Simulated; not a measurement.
# Binding across the interface in twisted 1T-MgBr2 bilayer, 21.79° (42 atoms): runs compared

Aim: the interaction energy between the two parts of twisted 1T-MgBr2 bilayer, 21.79° (42 atoms) and its distance dependence.

Computed with an electronic-structure code: Kohn-Sham DFT, revPBE+D3(BJ), PAW (set soft_2), plane waves.

**1. The cell as built**

The cell holds 42 atoms: 14 Mg and 28 Br. Its edges and angles: a = 10.107 Å, b = 10.107 Å, c = 21.120 Å, α = 90.0°, β = 90.0°, γ = 120.0°. It derives from MgBr2 (1T-MgBr2). 1T-MgBr2 (a = 3.82 Å) under 1T-MgBr2 (a = 3.82 Å), bilayer, commensurate cell of 7 unit cells a layer, twist 21.79 deg; facing planes 3.12 Å apart; 12 Å of vacuum; layers as built, displaced by a Gaussian of 0.01 Å. Regions: layer 1, 21 atoms (7 Mg and 14 Br); layer 2, 21 atoms (7 Mg and 14 Br). Vacuum lies along c.

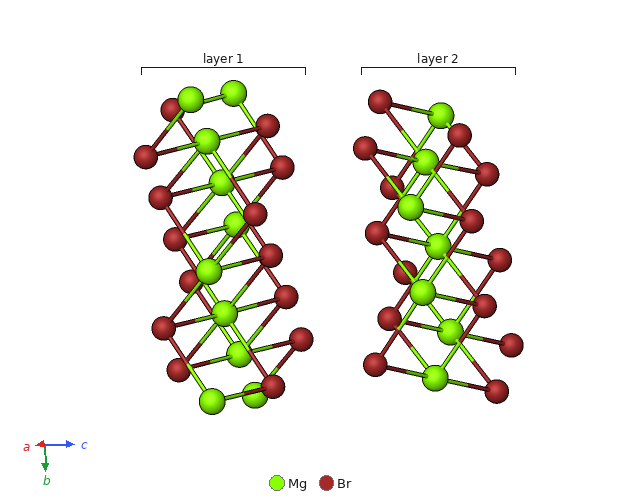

The cell as built. Some periodic images of atoms are drawn too.

**2. The reference run**

The reference is a single point at the end of the relaxation.

The parts (lower: layer 1 and upper: layer 2) keep their atoms where they stand in it, and shifted cells move the upper part rigidly.

Its input, with most atom lines left out:

```yaml
crystal:
  lattice:
    - [10.1068, 0.0, 0.0]
    - [-5.0534, 8.75275, 0.0]
    - [0.0, 0.0, 21.12]
  atoms:
    - { symbol: Mg, position: [0.99916, 0.99826, 0.34861] }
    - { symbol: Br, position: [0.19164, 0.23612, 0.41851] }
    - { symbol: Br, position: [0.23805, 0.0461, 0.27605] }
    - { symbol: Mg, position: [0.14236, 0.42754, 0.34776] }
    - { symbol: Br, position: [0.3308, 0.6647, 0.41951] }
    - { symbol: Br, position: [0.38058, 0.47618, 0.27539] }
    - { symbol: Mg, position: [0.28552, 0.85748, 0.34879] }
    [... atom lines 8 to 42 left out ...]
kpoints:
  mp_grid: { grid: [3, 3, 1] }
hamiltonian:
  xc: revpbe
  dispersion: d3bj
scf:
  occupations: { method: fixed }
output:
  forces: true
  populations: true
  dos:
    method: { smearing: { sigma: 0.15 } }
    de: 0.1
    projected:
      site_lists:
        Br: [Br]
        Mg: [Mg]
        layer_1: [0, 1, 2, 3, 4, 5, 6, 7, 8, 9, 10, 11, 12, 13, 14, 15, 16, 17, 18, 19, 20]
        layer_2: [21, 22, 23, 24, 25, 26, 27, 28, 29, 30, 31, 32, 33, 34, 35, 36, 37, 38, 39, 40, 41]
  eigenvalues: true
  write_density: true
  write_potential: true
  volumetric_format: npy
  elf: true
```

| Item | Value |
| --- | --- |
| free energy per atom | -2502.3286 eV/atom |
| r.m.s. force component | 0.00938 eV/Å |

Filled and empty levels are parted by 4.86 eV (on the run's k-points); a semilocal functional tends to put such gaps too low.

**3. The runs**

Each row is one run, on 4 threads of Arm Neoverse V1, shared host. The free energy is the program's total, comparable only between runs with the same functional, potentials and atoms, or as a whole against its parts.

| run | atoms | outcome | ionic steps, all passes | free energy (eV) | time | host memory (GiB) |
| --- | --- | --- | --- | --- | --- | --- |
| Single point at the start | 42 | converged | - | -105097.470 | 62 s | 5.9 |
| Relaxation | 42 | converged | 4 | -105097.802 | 3 min | 5.9 |
| Single point at the relaxed geometry | 42 | converged | - | -105097.802 | 2.3 min | 6.8 |
| The lower part alone | 21 | converged | - | -52548.225 | 47 s | 3.8 |
| The upper part alone | 21 | converged | - | -52548.225 | 50 s | 3.8 |
| Upper part moved by +0.3 Å | 42 | converged | - | -105097.753 | 82 s | 6.3 |
| Upper part moved by -0.3 Å | 42 | converged | - | -105097.541 | 81 s | 6.3 |
| Upper part moved by +0.8 Å | 42 | converged | - | -105097.472 | 86 s | 6.3 |
| Upper part moved by +1.6 Å | 42 | converged | - | -105097.064 | 83 s | 6.3 |
| Upper part moved by +3 Å | 42 | converged | - | -105096.744 | 77 s | 6.3 |
| Whole cell, LDA | 42 | converged | - | -102112.805 | 62 s | 5.7 |
| Lower part, LDA | 21 | converged | - | -51056.185 | 25 s | 3.3 |
| Upper part, LDA | 21 | converged | - | -51056.185 | 25 s | 3.3 |
| Whole cell, PBE+D4 | 42 | converged | - | -104933.691 | 57 s | 5.9 |
| Lower part, PBE+D4 | 21 | converged | - | -52466.466 | 28 s | 3.5 |
| Upper part, PBE+D4 | 21 | converged | - | -52466.466 | 24 s | 3.5 |

In some runs the program notes that the exchange-correlation potential is rough where the density is thin.

**4. Interaction energy**

Whole cell less its two parts, each frozen at the geometry of the whole and solved in the same cell with the same functional, so that energy zeros cancel. The upper part is 'layer 2' and the lower part 'layer 1'. The nearest atoms of the two parts stand 3.53 Å apart. The face is 88.46 Å².

| functional | interaction energy (eV) | of it, the added dispersion term (eV) | per area (meV/Å²) | per area (J/m²) | per atom of the upper part (meV) |
| --- | --- | --- | --- | --- | --- |
| revPBE+D3(BJ) | -1.352 | -2.101 | -15.3 | -0.24 | -64.4 |
| LDA | -0.436 | - | -4.9 | -0.08 | -20.8 |
| PBE+D4 | -0.760 | -1.052 | -8.6 | -0.14 | -36.2 |

**5. Energy against separation**

The upper part is moved rigidly along the normal from its place in the reference.

| shift (Å) | energy change (eV) | per area (meV/Å²) | share of the binding lost (%) | gap (eV) |
| --- | --- | --- | --- | --- |
| -0.3 | 0.261 | 2.95 | - | 4.76 |
| +0.0 | 0.000 | 0.00 | - | 4.86 |
| +0.3 | 0.049 | 0.56 | 4 | 4.86 |
| +0.8 | 0.330 | 3.73 | 24 | 4.87 |
| +1.6 | 0.738 | 8.34 | 55 | 4.88 |
| +3.0 | 1.059 | 11.97 | 78 | 4.90 |

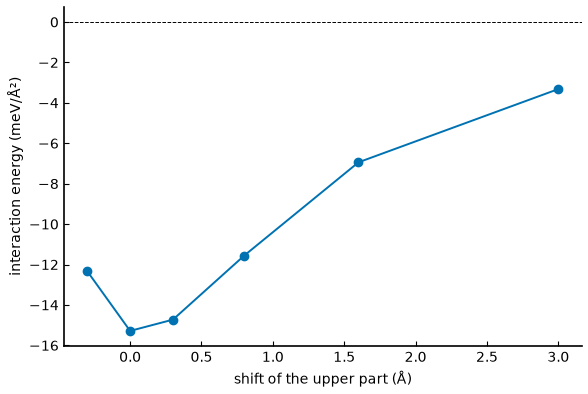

Interaction energy against the shift of the upper part; zero is the parts apart.

**6. Levels of whole and parts**

| cell | gap (eV) | vacuum level at the upper face, over the highest filled level, or over E_F where no gap is given (eV) | moment (μB) |
| --- | --- | --- | --- |
| whole | 4.86 | 7.27 | no spin |
| lower part | 4.99 | 7.24 | no spin |
| upper part | 4.99 | 7.26 | no spin |

**7. Findings**

The parts bind with 15.3 meV/Å² (1.35 eV for the cell) at the level revPBE+D3(BJ), the size of van der Waals binding between sheets. The added dispersion term contributes -2.101 eV, the functional itself 0.749 eV. At this one geometry the functionals range from -15.3 (revPBE+D3(BJ)) to -4.9 meV/Å² (LDA). The curvature over ±0.3 Å is 0.62×10²⁰ N/m³, and the energy rises faster on the near side. At +3.0 Å, 78 % of the binding is lost; the shift also narrows the vacuum to the periodic image. On the run's k-points the gap of the whole, 4.86 eV, lies 0.13 eV under the smaller of the parts'.

Caveats: The parts are frozen, so the energy of their deformation isn't counted. No correction is made for dipoles across the vacuum, and the parts also feel their periodic images through it.

The DFT runs together took 18 min of wall time.

[Logs are printed without paths, hosts, clocks, repeated set-up lines and the standing remarks that a program may print on its own settings, such as how far it seeks lower states.]

[Hosts, paths, dates, database ids (printed as entryN), source tags and the programs' standing remarks are cut or masked in the printed files.]
